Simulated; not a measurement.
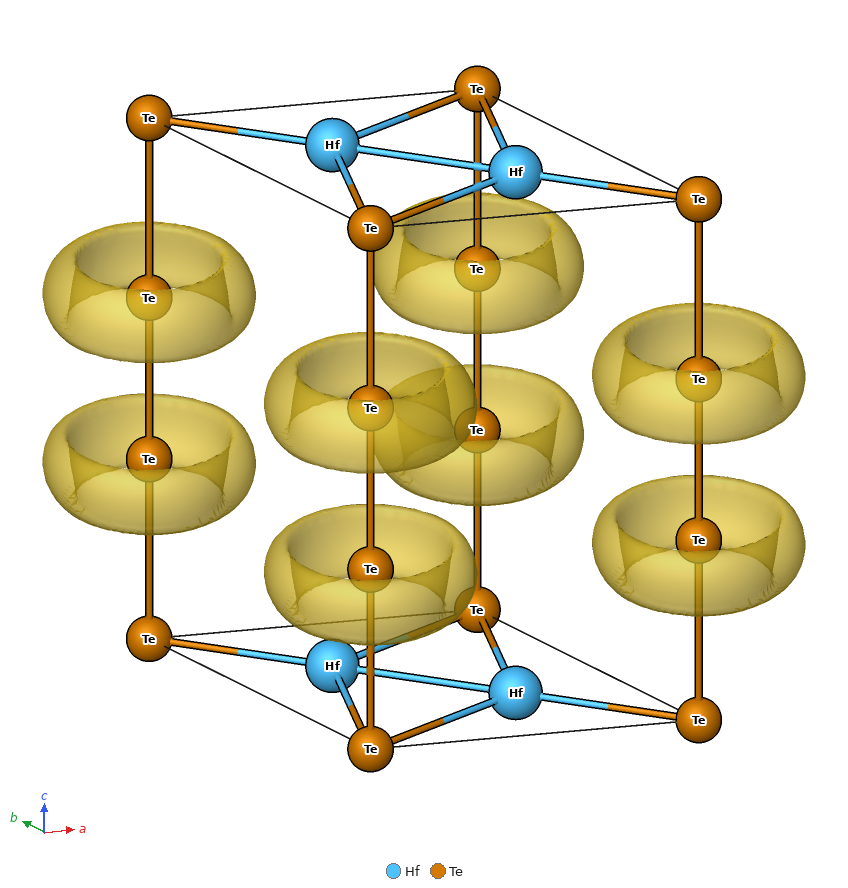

Figure. Hf$_{2}$Te$_{3}$. Isosurface of the ELF at 0.7 (yellow), seen at an oblique angle. Only the valence region is drawn (cores and ρ < 0.01 e/Å³ removed). Sticks mark near contacts.

Space group P6/mmm; a structure generated by program, which may or may not match a known phase.

Computed with DFT PBE, scalar-relativistic, plane waves, PAW.

Core electrons are frozen (PAW), and the valence fields are smoothed inside the atomic spheres.

### Describe the localisation domains.

The ELF exceeds this value in two regions wrapped around Te (the valence shell of each), counted in one cell of 5 atoms. Any copies at cell faces, edges or corners count once. Profiles from the grid: Te–Te (2.75 Å): the ELF peaks at about 0.60 between the atoms. Hf–Te (2.96 Å): the ELF is about 0.35 at the midpoint.

Run time: the PBE single point behind this (5 atoms in its input) needed 2.4 min of wall time on one thread of Intel Xeon Platinum 8259CL (Skylake/Cascade Lake), with a peak memory of 1.2 GiB. The host was shared, and the program was a development build.
